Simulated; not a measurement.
**InH: single-point calculation**

System: InH.
Method: wB97M-V/def2-TZVPP, RKS, core potentials def2-TZVPP.

The geometry was optimised with PBE0/def2-SVP.

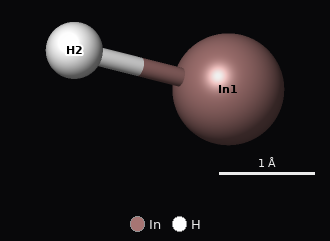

The structure as given in the input (ball-and-stick view, seen at a tilt; atoms are numbered from 1 in the order of the input). Sticks mark near contacts. Bond lengths as drawn: H–In 1.86 Å.

Input file
```yaml
crystal:
  periodic: [false, false, false]
  atoms:
    - symbol: In
      position_ang: [0.388747, 0.581539, 0.278962]
    - symbol: H
      position_ang: [1.250153, -1.043039, 0.575238]
basis:
  gaussian: {orbitals: def2-TZVPP}
hamiltonian: {xc: {name: wB97M-V}}
```

Command:
```bash
dft run job.yaml --threads 1 --pin off --max-ram 3480MiB --events-out events.jsonl --progress --plain --runs-dir runs
```

Output
```
Functional definition: wB97M-V
  name "wB97M-V"
  parameter omega = 0.3/bohr
  parameter cx = 0.15
  parameter cx01 = 1.007
  parameter cx10 = 0.259
  parameter css00 = 0.443
  parameter css04 = -1.437
  parameter css10 = -4.535
  parameter css20 = -3.390
  parameter css43 = 4.278
  parameter cos00 = 1.000
  parameter cos10 = 1.358
  parameter cos20 = 2.924
  parameter cos21 = -8.812
  parameter cos60 = -1.390
  parameter cos61 = 9.142
  parameter b = 6.0
  parameter c = 0.01
  gx(w, u) = 1 - cx + cx01*u + cx10*w
  gss(w, u) = css00 + css04*u^4 + css10*w + css20*w^2 + css43*w^4*u^3
  gos(w, u) = cos00 + cos10*w + (cos20 + cos21*u)*w^2 + (cos60 + cos61*u)*w^6
  exchange = spin_sum(e_x_unif_sr(omega)*gx(b97_w, b97_u_x)) + cx*exact_x_sr(omega) + exact_x_lr(omega)
  correlation = spin_sum(e_c_pw_mod_same_spin*gss(b97_w, b97_u_same))
      + integral(e_c_pw_mod_opposite_spin*gos(b97_w_opposite, b97_u_opposite)) + vv10(b, c)
483 factors; their error is unknown
108 factors; integrals over basis functions are off by at most 7.3e-5 eV
mean field evaluation 1: about -5187.4615 eV, gradient 1.0e1 eV
mean field evaluation 2: about -5187.9357 eV, gradient 4.9e0 eV
mean field evaluation 4: about -5187.9882 eV, gradient 2.5e-1 eV
mean field evaluation 8: about -5188.0201 eV, gradient 7.7e-3 eV
mean field -5188.02009829 eV, -190.6562220457 hartree, gradient 1.7e-5 eV, S^2 0.000000; 0 other end points of the search recorded, 0 dependent functions left out
reference -5188.02014590 eV, -190.6562237956 hartree; 11, 11 occupied and 53, 53 virtual orbitals, 483 factors
Total energy: -5188.02014590 eV, -190.6562237956 hartree
```

Summary

```csv
quantity,value
outcome,converged
total energy,−190.656224 hartree
basis functions,64
SCF solution under orbital rotations,stable
hardware,"1 thread of Arm Neoverse V2, 24 GiB of memory available, shared host"
wall time,2 s
peak memory,0.12 GiB
```
